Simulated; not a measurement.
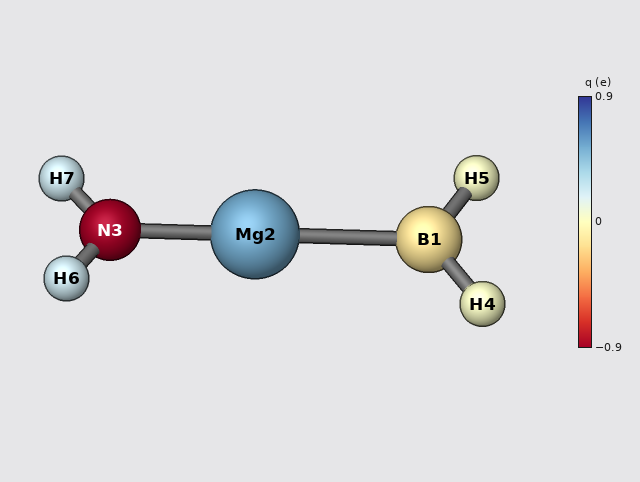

Atoms are coloured by their Mulliken charges. The geometry was computed by an optimisation with PBE0-D4/def2-TZVP. No frequency run is at hand to confirm it as a minimum. Properties computed with RKS PBE0-D4/def2-TZVP.

Q: Which atom carries the highest charge (most positive or least negative)?

A: Mg2 (0.53 e).

Q: And the lowest?

A: N3 (−0.89 e).

List the Mulliken charges.

| atom | value (e) |
| --- | --- |
| B1 | −0.14 |
| Mg2 | 0.53 |
| N3 | −0.89 |
| H4 | 0.03 |
| H5 | 0.03 |
| H6 | 0.23 |
| H7 | 0.23 |

Mulliken values depend strongly on the basis set and can even reverse the polarity of a bond.

The PBE0-D4/def2-TZVP relaxation behind this (7 atoms in its input) took 11 s (wall time) on 2 threads of Intel Xeon Platinum 8488C. The host was shared, and the program was a development build.
